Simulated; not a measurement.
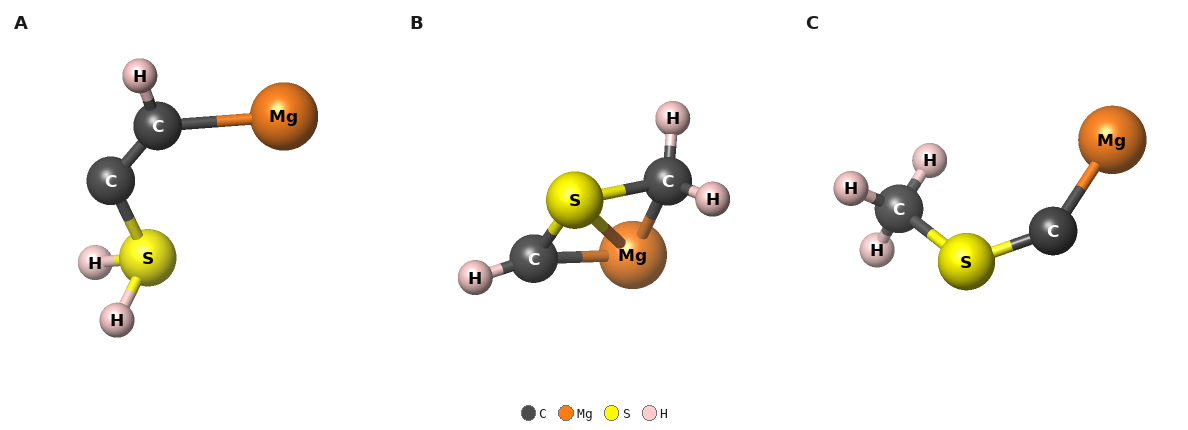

3 stationary structures of one formula. Charge +1, singlet. Geometries: PBE0-D4/def2-TZVP. Electronic energies: RHF-CCSD(T) (frozen core)/def2-TZVPP, without zero-point energy. No frequency run is at hand to confirm each as a minimum. Each is one conformer, not always the lowest.

Which is lowest in energy, and by how much?

B is lowest (Cs); C lies 32.4 kcal/mol above it (Cs), A lies 56.5 kcal/mol above it (Cs).

Timing: 3 timed runs behind this (CCSD(T)/def2-TZVPP; inputs of 7 atoms) took 69 to 82 s of wall time each, on 2 threads of Arm Neoverse V1. The hosts were shared, so the times are rough. The program was a development build.
